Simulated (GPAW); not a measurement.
# Eigenchannels: Pd chain with one Al atom in line

The transmission of a Pd chain with one Al atom in line is taken apart here into eigenchannels, independent ways through the junction (PBE in GPAW, DZP basis). They are numbered by size at each energy, so that one number can stand for different waves at different energies. Both spins are treated alike.

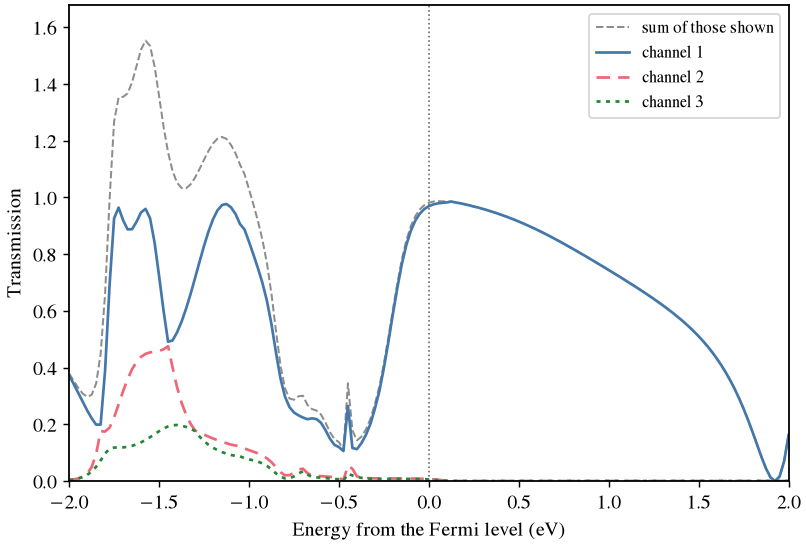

At the Fermi level channel 1, channel 2 and channel 3 pass 0.97, 0.01 and 0.01 of an electron wave for each spin; at low temperature practically all the current takes one of them. In this window channel 2 passes more than a tenth only between −1.82 and −0.97 eV. The leads are straight, evenly spaced chains, which a free chain of such atoms needn't be. Between the leads the chain isn't straight: an atom stands 0.6 Å off the axis.

Values given without a source come from calculations.

Measured cost: 9.2 min on 1 thread of Intel Xeon Platinum 8488C (Sapphire Rapids), shared host (GPAW, transmission, PBE, LCAO, AlPd16, 17 atoms, k-mesh 1×1×2, basis dzp, transverse mesh 1×1).
